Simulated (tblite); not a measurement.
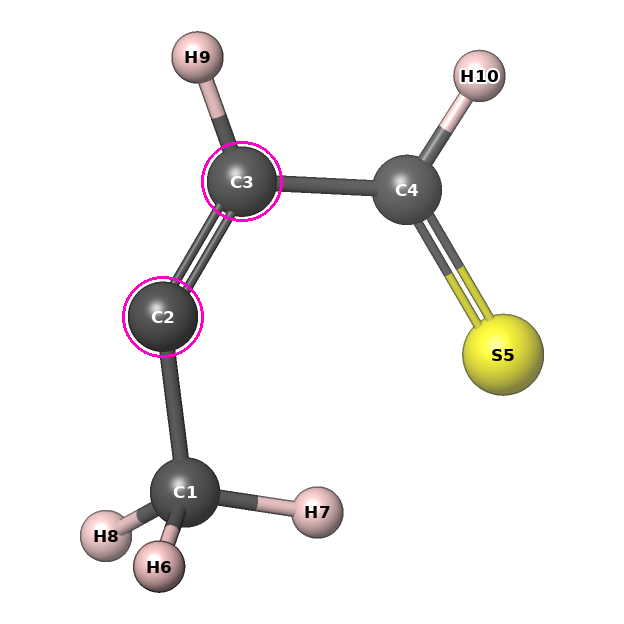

Atoms fade into the background with distance from the viewer. Circles mark the stereogenic atoms. Charge 0, doublet. The computed structure is the end point of a GFN2-xTB optimisation. A GFN2-xTB frequency run at this geometry shows a minimum.

Q: Give the R/S and E/Z labels.

A: C2=C3: Z.

The GFN2-xTB harmonic vibrations run behind this (10 atoms in its input) took 0.19 s on one thread of Arm Neoverse V1, with a peak memory of 0.16 GiB. The host was shared, so the time is rough.
